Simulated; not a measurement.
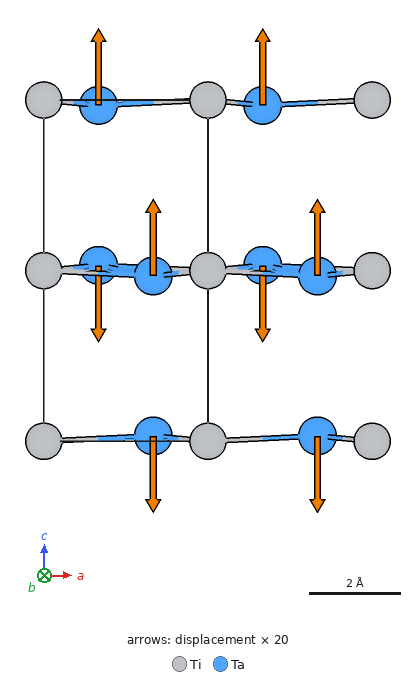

A relaxation of crystalline Ta2Ti (a generated structure, set up in P6_3/mmc) (coarse preliminary run). The starting structure is drawn; orange arrows show the displacements (the part carried along by the change of the cell is left out), 20 times their true length.

The picture is a ball-and-stick view of the cell of the calculation, repeated 2 × 1 × 1 with one cell outlined, seen along the b axis.

Computed with DFT PBE, scalar-relativistic, plane waves, PAW.

The input:
```yaml
crystal:
  lattice:
    - [4.18957603, 0.0, 0.0]
    - [-2.09478802, 3.62827928, 0.0]
    - [0.0, 0.0, 7.53913887]
  atoms:
    - { symbol: Ti, position: [0.0, 0.0, 0.0] }
    - { symbol: Ti, position: [0.0, 0.0, 0.5] }
    - { symbol: Ta, position: [0.33333333, 0.66666667, 0.51566289] }
    - { symbol: Ta, position: [0.66666667, 0.33333333, 0.01566289] }
    - { symbol: Ta, position: [0.66666667, 0.33333333, 0.48433711] }
    - { symbol: Ta, position: [0.33333333, 0.66666667, 0.98433711] }
basis:
  ecutwfc: 420
kpoints:
  mp_grid: { grid: [6, 6, 2] }
hamiltonian:
  xc: pbe
scf:
  occupations: { method: gaussian, width: 0.1 }
  lower_state_search: "off"
output:
  forces: true
  stress: true
  eigenvalues: true
relax:
  adjacent_minimum: "off"
  f_tol: 0.04
  max_steps: 70
  cell: { stress_tol: 0.4 }
```

Launched with:
```bash
dft run input.yaml --threads 1 --pin off --max-ram 2560MiB --backend cpu --events-out ev --progress --plain --runs-dir out
```

> Atoms of which element are displaced furthest, and by how much?

Tantalum: up to 0.086 Å, against 0.000 Å for titanium.

> What happened in the run?

The largest moves relative to the cell, 0.086 Å, are those of Ta3, Ta4, Ta5 and Ta6. Ta4 goes along −c. Ti stays in place. The drawn cell changes as follows: a = b 4.190 → 4.883 Å (+16.6 %), c 7.539 → 5.480 Å (−27.3 %); the volume changes by −1.2 %. Near-neighbour distances that change, for instance: Ta3–Ta6 4.006 → 2.740 Å, Ti1–Ti2 3.770 → 2.740 Å, Ta3–Ta6 (another image) 3.533 → 2.740 Å, Ti1–Ta4 2.422 → 2.819 Å. New near contacts form, among them: Ta3–Ta6 (3.53 → 2.74 Å), Ta3–Ta6 (4.01 → 2.74 Å), Ta4–Ta5 (3.53 → 2.74 Å), Ta4–Ta5 (4.01 → 2.74 Å). Bond angles that change, for instance: Ti1–Ta4–Ta6 171.6° → 180.0°. The space group (tolerance 0.01 Å) goes from P6_3/mmc (No. 194) to P6/mmm (No. 191). After 9 accepted moves (11 points after the start) the energy has fallen by 1875 meV per atom. Largest force component: 0.089 eV/Å at the start, 0.0015 eV/Å at the end. Pressure: 40.60 GPa at the start and −0.07 GPa at the end. The SCF was repeated twice at an unchanged geometry on a basis and grid sized afresh for the cell, which shifted the energy by 8.4 meV per atom at most.

Limits of the set-up: the k-point mesh may be coarse for a cell with partly filled bands.

Cost: the PBE cell relaxation behind this (6 atoms in its input) took 51 s of wall time on one thread of Intel Xeon at 2.7 GHz, with a peak memory of 0.44 GiB. The host was shared, so the time is rough. The program was a development build.
